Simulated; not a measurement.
## SnS2 monolayer (2H): modes against uniaxial strain along the armchair direction, normal to a, with the width clamped

Wanted: the shifts of the zone-centre modes of SnS2 monolayer (2H) with strain.

Program: an electronic-structure code. Level of theory: DFT PBE, scalar-relativistic, plane waves, PAW; PAW set soft_1. Results are calculated unless marked as measured.

## (1) The starting structure

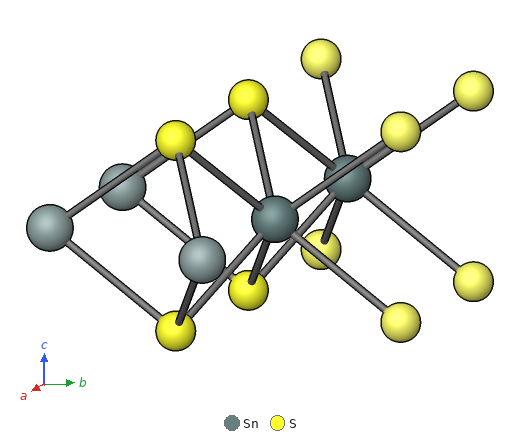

The cell as given, slightly off an axis (tin teal, sulfur yellow). 2×1×1 cells are drawn. Some periodic images of atoms are drawn too.

The cell holds 3 atoms: 1 Sn and 2 S. Its edges and angles: a = 3.670 Å, b = 3.670 Å, c = 30.000 Å, α = 90.0°, β = 90.0°, γ = 120.0°. Vacuum lies along c. The height across the vacuum is the one that the program set for its solve, not the one typed.

## (2) A rough relaxation first

The start is far from rest, so a relaxation with loose tolerances brings it close first. The program lengthens the typed cell of 20.0 Å along the normal to 30.0 Å, as its cut-off of the electrostatics needs, and moves no atom.

Input file input.yaml:

```yaml
crystal:
  lattice:
    - [3.67, 0.0, 0.0]
    - [-1.835, 3.17831, 0.0]
    - [0.0, 0.0, 20.0]
  atoms:
    - { symbol: Sn, position: [0.333333, 0.666667, 0.5] }
    - { symbol: S, position: [0.666667, 0.333333, 0.5775] }
    - { symbol: S, position: [0.666667, 0.333333, 0.4225] }
  periodic: [true, true, false]
kpoints:
  mp_grid: { grid: [6, 6, 1] }
hamiltonian:
  xc: pbe
  pseudopotentials: { kind: paw, paw: { folder: soft_1 } }
scf:
  occupations: { method: gaussian, width: 0.1 }
output:
  forces: true
  stress: true
  eigenvalues: true
relax:
  adjacent_minimum: "off"
  f_tol: 0.05
  max_steps: 80
  cell: { stress_2d_tol: 0.02 }
```

Command:

```sh
$ dft run input.yaml --threads 4 --pin off --max-ram 16384MiB --backend cpu --events-out ev --progress --plain --runs-dir out
```

Numbers of over 12 decimals in the logs are rounded to 6 here.

Log:

```text
[...]
F+E_penalty+E_count = -7828.68936915 eV   max|allowed force component| = 1.741e-3 eV/Å   (the final SCF, on the basis selected at the relaxed cell)
  cell:  # Å, volume = 339.7359 Å³
    - [3.616136, 0, 0]
    - [-1.808068, 3.131666, 0]
    - [0, 0, 30.0]
  atoms:
    - { symbol: Sn, position: [0.333333, 0.666667, 0.333333] }
    - { symbol: S, position: [0.666667, 0.333333, 0.387185] }
    - { symbol: S, position: [0.666667, 0.333333, 0.279481] }
[key lines of the parts left out:]
SCF converged after 7 iterations
Free energy (F): -7828.689369 eV
Fermi energy:    -6.035925 eV
P = ½ c Tr σ = -0.0037 N/m
```

Run time: 11 s. Hardware: 4 threads of Arm Neoverse V1, shared host; peak memory 0.55 GiB.

The steps of the relaxation:

| step | energy less that of the first step (eV) | largest force component (eV/Å) | volume (Å³) |
| --- | --- | --- | --- |
| 1 | 0.0000 | 0.9538 | 349.93 |
| 2 | 0.1368 | 1.5252 | 337.37 |
| 3 | -0.0695 | 0.1926 | 342.63 |
| 4 | -0.0729 | 0.0449 | 341.60 |
| 5 | -0.0736 | 0.0082 | 340.07 |
| 6 | -0.0736 | 0.0017 | 339.74 |
| 7* | -0.0735 | 0.0017 | 339.74 |

Relaxation steps marked * repeat the geometry before them on a plane-wave basis chosen anew for their cell, so energy and pressure can jump there. Relaxation step 2 was tried and not accepted.

The run keeps the 12 symmetry operations that it works with, so distortions that break them were not tested.

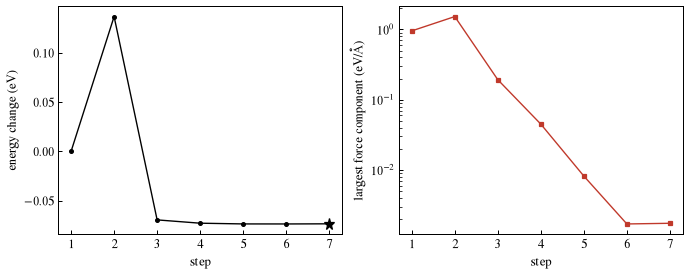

Energy and largest force along the relaxation. Stars mark steps on a basis chosen anew.

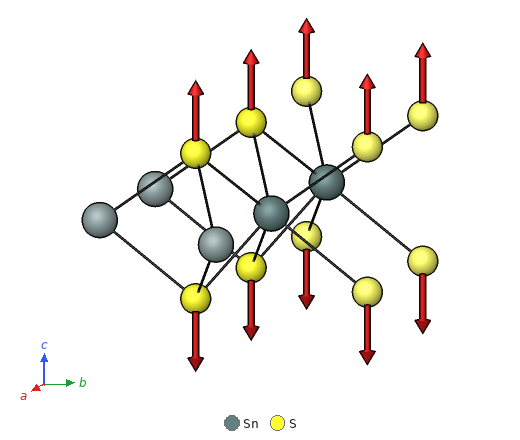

Displacements in the relaxation, exaggerated, measured against the changing cell; the longest in the cell stands for 0.07 Å. 2×1×1 cells are drawn. Some periodic images of atoms are drawn too.

| cell as run | before | after | change |
| --- | --- | --- | --- |
| a (Å) | 3.670 | 3.616 | -1.5 % |
| b (Å) | 3.670 | 3.616 | -1.5 % |

The atoms that moved most (Å, along periodic axes as changes of fractional coordinates times the final cell, across vacuum about the mean position):

| atom | dx | dy | dz | length |
| --- | --- | --- | --- | --- |
| S2 | 0.000 | 0.000 | 0.066 | 0.066 |
| S3 | 0.000 | 0.000 | -0.066 | 0.066 |

The relaxed structure:

```
Sn S
1.0
     3.61614    0.00000    0.00000
    -1.80807    3.13167    0.00000
     0.00000    0.00000   30.00000
Sn S
1 2
Direct
  0.33333 0.66667 0.33333
  0.66667 0.33333 0.38719
  0.66667 0.33333 0.27948
```

This step gave:

| Quantity | Value |
| --- | --- |
| gap on the k-mesh | 0.7806 eV |
| area per atom | 3.775 Å² |

The relaxation ends with a largest force component of 0.0017 eV/Å.

## (3) Relaxation

The cell and atoms are relaxed, since residual forces and stress would shift the frequencies.

Input file input.yaml:

```yaml
crystal:
  lattice:
    - [3.6161360097, 0.0, 0.0]
    - [-1.8080680049, 3.1316656479, 0.0]
    - [0.0, 0.0, 30.0]
  atoms:
    - { symbol: Sn, position: [0.3333333333, 0.6666666667, 0.3333333333] }
    - { symbol: S, position: [0.6666666667, 0.3333333333, 0.3871853485] }
    - { symbol: S, position: [0.6666666667, 0.3333333333, 0.2794813181] }
  periodic: [true, true, false]
kpoints:
  mp_grid: { grid: [9, 9, 1] }
hamiltonian:
  xc: pbe
  pseudopotentials: { kind: paw, paw: { folder: soft_1 } }
scf:
  occupations: { method: gaussian, width: 0.02 }
output:
  forces: true
  stress: true
  eigenvalues: true
  write_density: true
  write_potential: true
  elf: true
  volumetric_format: npy
relax:
  adjacent_minimum: "off"
  f_tol: 0.005
  max_steps: 80
  cell: { stress_2d_tol: 0.02 }
```

Log:

```text
[...]
Crystal: 3 atoms, lattice volume = 339.736 Å³
Basis set: ecut = 420 eV, 6569 PW (Γ), exchange–correlation on 50×50×432 points (8 copies of the dense FFT grid, shifted against one another)
Bands: 17, of which v1, the nominal top of the filled ones, is band 13 counted from 1 (12 counted from 0)
Symmetry: 12 space group operations
[...]
k-points: 12 of 81 (time reversal used)
[...]
SCF iter   1: F=—  HF=-7829.348833 eV  |F-HF|=—  |Δ(HF+E_count)|=         —  Δρ=1.87e-2  dr2=2.27e0  ethr=3.10e-3  ⟨swp⟩=17.1  Hψ=2217  notcnv=0
[...]
SCF iter   9: F=-7828.700754 eV  HF=-7828.700754 eV  |F-HF|=5.73e-8  |Δ(HF+E_count)|=   2.82e-7  Δρ=3.87e-6  dr2=4.68e-8  ethr=3.85e-10  ⟨swp⟩=19.1  Hψ=2453  notcnv=0
SCF 1 converged in 9 iterations: F = -7828.700754 eV  dr2 = 4.68e-8
[...]
relax step   1: F+E_penalty+E_count = -7828.70075358 eV  Δ(F+E_penalty+E_count) = +0.000e0 eV  max|allowed force component| = 1.555e-3 eV/Å  Δτ_max = 0.0000 Å  P = -0.045 N/m  Ω = 339.736 Å³  fix = [c, alpha, beta]  reactions: c -0.000 N/m  (9 SCF iters, dr2 threshold 1.00e-7 eV, accepted)
Crystal: 3 atoms, lattice volume = 339.332 Å³
[...]
SCF iter   6: F=-7828.700748 eV  HF=-7828.700748 eV  |F-HF|=3.38e-10  |Δ(HF+E_count)|=  7.78e-10  Δρ=2.94e-7  dr2=3.47e-10  ethr=1.11e-11  ⟨swp⟩=14.2  Hψ=1856  notcnv=0
SCF 2 converged in 6 iterations: F = -7828.700748 eV  dr2 = 3.47e-10
relax step   2: F+E_penalty+E_count = -7828.70074841 eV  Δ(F+E_penalty+E_count) = +5.173e-6 eV  max|allowed force component| = 1.787e-2 eV/Å  Δτ_max = 0.0015 Å  P = +0.012 N/m  Ω = 339.332 Å³  energy of the carried Pulay correction = +6.098e-6 eV  fix = [c, alpha, beta]  (6 SCF iters, dr2 threshold 2.87e-9 eV, rejected (line search))
Crystal: 3 atoms, lattice volume = 339.540 Å³
[...]
SCF iter   7: F=-7828.700769 eV  HF=-7828.700769 eV  |F-HF|=2.00e-11  |Δ(HF+E_count)|=  9.09e-13  Δρ=1.79e-8  dr2=1.40e-12  ethr=1.00e-12  ⟨swp⟩=11.9  Hψ=1624  notcnv=0
SCF 3 converged in 7 iterations: F = -7828.700769 eV  dr2 = 1.40e-12
relax step   3: F+E_penalty+E_count = -7828.70076869 eV  Δ(F+E_penalty+E_count) = -1.510e-5 eV  max|allowed force component| = 1.504e-3 eV/Å  Δτ_max = 0.0001 Å  P = -0.013 N/m  Ω = 339.540 Å³  energy of the carried Pulay correction = +2.956e-6 eV  fix = [c, alpha, beta]  reactions: c -0.000 N/m  (7 SCF iters, accepted)
[...]
SCF iter  11: F=-7828.700766 eV  HF=-7828.700766 eV  |F-HF|=2.73e-11  |Δ(HF+E_count)|=  4.55e-12  Δρ=1.04e-8  dr2=1.07e-12  ethr=1.00e-12  ⟨swp⟩=6.8  Hψ=901  notcnv=0
SCF 4 converged in 11 iterations: F = -7828.700766 eV  dr2 = 1.07e-12
relax step   4: F+E_penalty+E_count = -7828.70076572 eV  Δ(F+E_penalty+E_count) = +2.966e-6 eV  max|allowed force component| = 1.504e-3 eV/Å  Δτ_max = 0.0000 Å  P = -0.013 N/m  Ω = 339.540 Å³  fix = [c, alpha, beta]  reactions: c -0.000 N/m  stress off target by 1.30e-2 N/m on what of the cell is left free  SCF on the basis re-selected at this cell (its energy is not comparable with the rows above)  (11 SCF iters)
[...]
SCF converged after 11 iterations
Free energy (F): -7828.700766 eV
[...]
Internal energy: -7828.700766 eV  (E = F + TS)
E sigma→0 (E₀):  -7828.700766 eV
Fermi energy:    -6.001108 eV
[...]
--- Forces (eV/Å), atoms counted from 1 ---
  atom   1  Sn    -0.00000000    -0.00000000    -0.00000000
  atom   2  S      0.00000000    -0.00000000     0.00150418
  atom   3  S      0.00000000    -0.00000000    -0.00150418
  max |Σ_I F_I| component: 1.11e-16 eV/Å
--- 2D stress c σ (N/m, compression-positive) ---
       -0.013035       0.000000       0.000000
        0.000000      -0.013035      -0.000000
        0.000000      -0.000000      -0.000000
  P = ½ c Tr σ = -0.0130 N/m
--- Band table (eV; the first three rows and the last of 12) ---
  k-point 0: bands = [... 9 lower, -7.1950, -7.1950, -6.4276, -6.4276, -5.3309, -1.8523, -1.3877, -1.3877]
  k-point 1: bands = [... 9 lower, -7.8287, -7.4165, -6.9874, -6.5098, -4.7394, -1.9434, -1.2907, -1.1397]
  k-point 2: bands = [... 9 lower, -8.4812, -7.8972, -7.2969, -6.7046, -4.5510, -2.6626, -0.7517, -0.7318]
  k-point 11: bands = [... 9 lower, -9.9444, -9.5569, -8.5772, -6.5753, -4.8069, -3.4659, 0.2633, 0.5294]
--- Relaxed structure (3 steps of the walk, 2 accepted, 1 SCFs on fresh bases) ---
[...]
cell:  # Å, volume = 339.5400 Å³
    - [3.615093, 2.885913993813476e-11, 0]
    - [-1.807547, 3.130763, 0]
    - [0, 0, 30.0]
  atoms:
    - { symbol: Sn, position: [0.333333, 0.666667, 0.333333] }
    - { symbol: S, position: [0.666667, 0.333333, 0.387189] }
    - { symbol: S, position: [0.666667, 0.333333, 0.279478] }
```

Elapsed: 12 s, on 4 threads; peak memory 0.58 GiB; 45 s of CPU time.

Little changed from the start: no atom moved by 0.005 Å and no cell edge by 0.1 %.

Numbers from this step:

- gap on the k-mesh: 0.8536 eV
- area per atom: 3.773 Å²

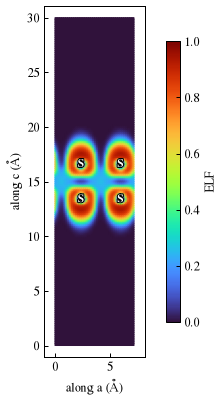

ELF in the ac plane at fractional y = 0.333, with atoms of S within 0.2 Å of it. It is the smooth field of the valence electrons, not physical close to the nuclei.

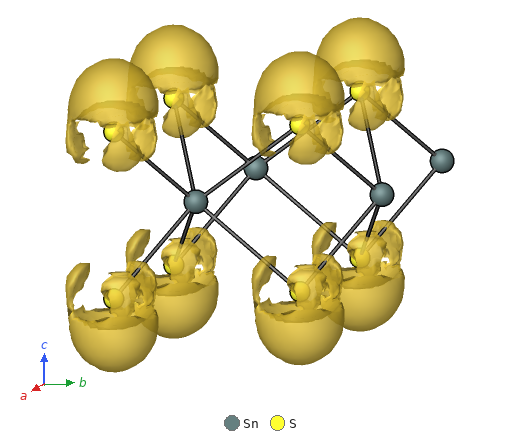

Surface of ELF = 0.85. 2×2×1 cells are drawn.

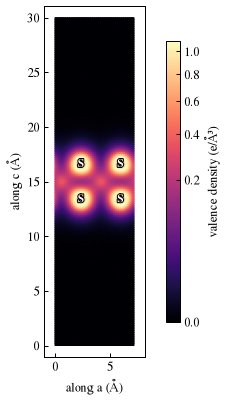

Valence density in the ac plane at fractional y = 0.333, with atoms of S within 0.2 Å of it. It is the smooth field of the valence electrons, not physical close to the nuclei. The colour scale is stretched toward low values.

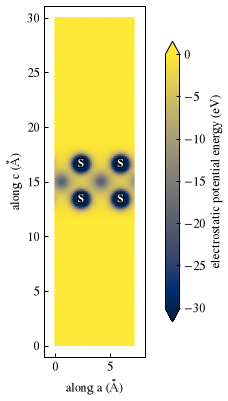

Electrostatic potential energy in the ac plane at fractional y = 0.333, with atoms of S within 0.2 Å of it. With pseudopotentials it is smooth inside the atoms' cores, unlike the true potential.

## (4) Tight relaxation

Phonons need small forces and stress, so the relaxation is finished with tight tolerances on 9×9×1 k points.

input.yaml, the sections that differ from step 3:

```yaml
crystal:
  lattice:
    - [3.6150934786, 0.0, 0.0]
    - [-1.8075467393, 3.1307627895, 0.0]
    - [0.0, 0.0, 30.0]
  atoms:
    - { symbol: Sn, position: [0.3333333333, 0.6666666667, 0.3333333333] }
    - { symbol: S, position: [0.6666666667, 0.3333333333, 0.3871887067] }
    - { symbol: S, position: [0.6666666667, 0.3333333333, 0.27947796] }
  periodic: [true, true, false]
scf:
  occupations: { method: fixed }
relax:
  adjacent_minimum: "off"
  f_tol: 0.001
  max_steps: 60
  cell: { stress_2d_tol: 0.002 }
# kpoints, hamiltonian, output: as in step 3
```

Log:

```text
[...]
Crystal: 3 atoms, lattice volume = 339.540 Å³
Basis set: ecut = 420 eV, 6569 PW (Γ), exchange–correlation on 50×50×432 points (8 copies of the dense FFT grid, shifted against one another)
Bands: 17, of which v1, the nominal top of the filled ones, is band 13 counted from 1 (12 counted from 0)
Symmetry: 12 space group operations
[...]
k-points: 12 of 81 (time reversal used)
[...]
--- Relaxed structure (4 steps of the walk, 3 accepted, 1 SCFs on fresh bases) ---
[...]
cell:  # Å, volume = 339.4630 Å³
    - [3.614684, 0.0, 0.0]
    - [-1.807342, 3.130408, 0.0]
    - [0.0, 0.0, 30.0]
  atoms:
    - { symbol: Sn, position: [0.333333, 0.666667, 0.333333] }
    - { symbol: S, position: [0.666667, 0.333333, 0.387194] }
    - { symbol: S, position: [0.666667, 0.333333, 0.279473] }
[key lines of the parts left out:]
SCF converged after 10 iterations
Free energy (F): -7828.700767 eV
Fermi energy:    -6.426500 eV
P = ½ c Tr σ = -0.0013 N/m
```

The job ended after 15 s (4 threads; peak memory 0.58 GiB).

Little changed from the start: no atom moved by 0.005 Å and no cell edge by 0.1 %.

This step gave:

- gap on the k-mesh: 0.8530 eV
- area per atom: 3.772 Å²

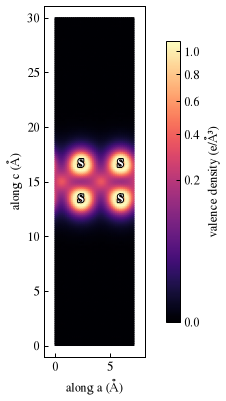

Valence density in the ac plane at fractional y = 0.333, with atoms of S within 0.2 Å of it. It is the smooth field of the valence electrons, not physical close to the nuclei. The colour scale is stretched toward low values.

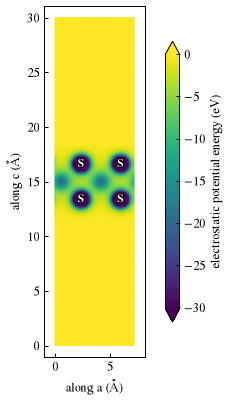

Electrostatic potential energy in the ac plane at fractional y = 0.333, with atoms of S within 0.2 Å of it. With pseudopotentials it is smooth inside the atoms' cores, unlike the true potential.

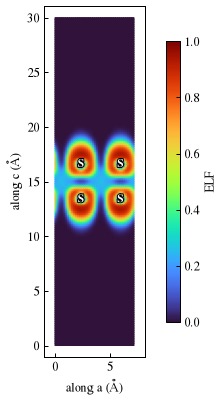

ELF in the ac plane at fractional y = 0.333, with atoms of S within 0.2 Å of it. It is the smooth field of the valence electrons, not physical close to the nuclei.

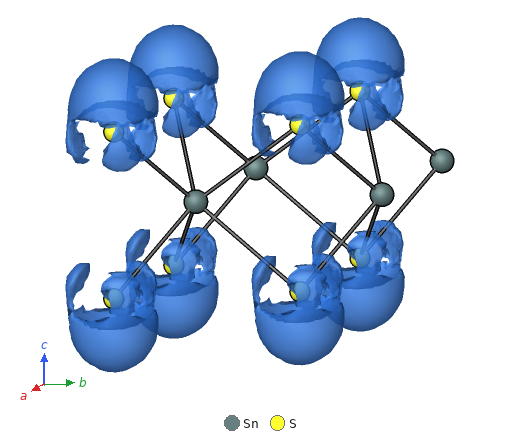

Surface of ELF = 0.85. 2×2×1 cells are drawn.

The largest force component left is 0.19 meV/Å, within the tolerances set.

## (5) Zone-centre response at rest

The force constants come from the linear response of the density to a displacement.

The modes at rest are the reference of the series.

input.yaml, the sections that differ from step 4:

```yaml
crystal:
  lattice:
    - [3.6146835412, 0.0, 0.0]
    - [-1.8073417706, 3.1304077733, 0.0]
    - [0.0, 0.0, 30.0]
  atoms:
    - { symbol: Sn, position: [0.3333333333, 0.6666666667, 0.3333333333] }
    - { symbol: S, position: [0.6666666667, 0.3333333333, 0.3871938673] }
    - { symbol: S, position: [0.6666666667, 0.3333333333, 0.2794727994] }
  periodic: [true, true, false]
output:
  eigenvalues: true
phonons:
  method: dfpt
# kpoints, hamiltonian, scf: as in step 4
# relax: removed
```

Log:

```text
[...]
Crystal: 3 atoms, lattice volume = 339.463 Å³
Basis set: ecut = 420 eV, 6569 PW (Γ), exchange–correlation on 50×50×432 points (8 copies of the dense FFT grid, shifted against one another)
Bands: 17, of which v1, the nominal top of the filled ones, is band 13 counted from 1 (12 counted from 0)
Symmetry: 12 space group operations
k-points: 25 of 81 (irreducible under 2 space group operations, time reversal used)
[...]
SCF iter   1: F=—  HF=-7829.347585 eV  |F-HF|=—  |Δ(HF+E_count)|=         —  Δρ=1.86e-2  dr2=2.25e0  ethr=3.10e-3  ⟨swp⟩=8.4  Hψ=2706  notcnv=0  defer=49
[...]
SCF iter  10: F=-7828.700767 eV  HF=-7828.700767 eV  |F-HF|=1.00e-11  |Δ(HF+E_count)|=  6.28e-11  Δρ=4.43e-8  dr2=4.10e-12  ethr=1.00e-12  ⟨swp⟩=22.4  Hψ=5510  notcnv=0
SCF 1 converged in 10 iterations: F = -7828.700767 eV  dr2 = 4.10e-12
[...]
DFPT response loops at Γ: preconditioner auto → none (the input reference at scf.mixing.eps_inf says where Resta's filter doesn't serve); β = 0.50; Broyden in place of MSR1
SCF converged after 10 iterations
Free energy (F): -7828.700767 eV
[...]
Internal energy: -7828.700767 eV  (E = F + TS)
E sigma→0 (E₀):  -7828.700767 eV
Fermi energy:    -6.426501 eV
[...]
--- Band table (eV; the first three rows and the last of 25) ---
  k-point 0: bands = [... 9 lower, -7.1935, -7.1935, -6.4265, -6.4265, -5.3289, -1.8501, -1.3855, -1.3855]
  k-point 1: bands = [... 9 lower, -7.8296, -7.4150, -6.9867, -6.5087, -4.7375, -1.9417, -1.2885, -1.1376]
  k-point 2: bands = [... 9 lower, -8.4810, -7.8958, -7.2976, -6.7036, -4.5493, -2.6619, -0.7500, -0.7299]
  k-point 24: bands = [... 9 lower, -9.6740, -9.6579, -7.7287, -6.8245, -4.6487, -2.8160, -0.8731, -0.1523]
--- Phonons (Γ-DFPT): 4 representative perturbations + reference, on 25 of 81 k-points (Σ response iterations 19) ---
  k mesh reduced under 2 symmetry operations, with k and −k counted as one. Each operation leaves every solved perturbation unchanged. A smaller set is not used because it would not reduce the number of displacements times k-points to solve
  ASR residual: 4.358e-5 → 0.000e0 eV/Å²; symmetrization residual: 1.285e-5 eV/Å²
  ASR residual per site (eV/Å²): 4.36e-5 4.05e-5 4.05e-5
  Γ frequencies (cm⁻¹): -119.26 -119.26 0.00 0.00 0.00 184.60 184.60 334.97 350.07
  non-analytic LO–TO correction: not included (Born effective charges unavailable; polar crystals: no LO–TO splitting at Γ)
```

The job ended after 29 s (4 threads; peak memory 0.98 GiB).

This step gave:

* sum-rule residual before enforcement: 4.36e-5 eV/Å²
* point group: -6m2
* highest optical mode at the zone centre (no LO-TO term): 350.1 cm⁻¹
* lowest optical zone-centre mode: -119.3 cm⁻¹

Without the LO-TO term. Patterns of degenerate modes are one choice out of their space. The modes at Γ (shares of kinetic energy by element, %) (negative means imaginary):

| mode | frequency (cm⁻¹) | symmetry | Sn % | S % |
| --- | --- | --- | --- | --- |
| 1 | -119.3 | E'' | 0 | 100 |
| 2 | -119.3 | E'' | 0 | 100 |
| 3 | 0.0 | acoustic | 65 | 35 |
| 4 | 0.0 | acoustic | 65 | 35 |
| 5 | 0.0 | acoustic | 65 | 35 |
| 6 | 184.6 | E' | 35 | 65 |
| 7 | 184.6 | E' | 35 | 65 |
| 8 | 335.0 | A2'' | 35 | 65 |
| 9 | 350.1 | A1' | 0 | 100 |

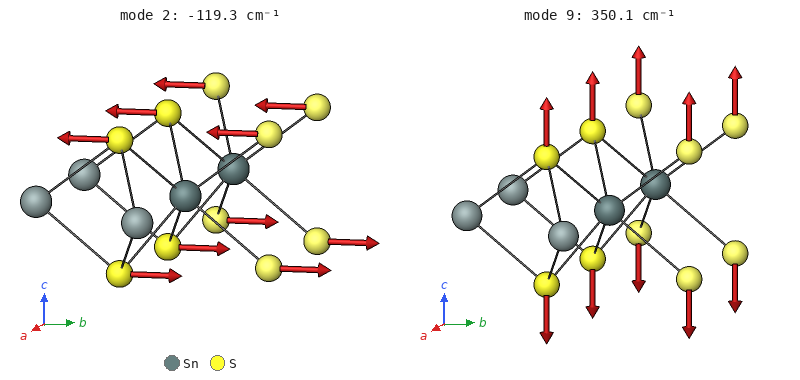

Displacement patterns of modes 2 and 9 at Γ; arrows are exaggerated. 2×1×1 cells are drawn. Some periodic images of atoms are drawn too.

Before it was imposed, the acoustic sum rule was missed by 4.4e-5 eV/Å². Small misses are needed for a sound result but don't prove that mesh and cutoff are converged. The lowest optical mode is imaginary, 119.3i cm⁻¹, so the energy falls along it.

(Part 1 of 2 ends here.)

[Logs are printed without paths, hosts, clocks, repeated set-up lines and the standing remarks that a program may print on its own settings, such as how far it seeks lower states.]

[Hosts, paths, dates, database ids (printed as entryN), source tags and the programs' standing remarks are cut or masked in the printed files.]
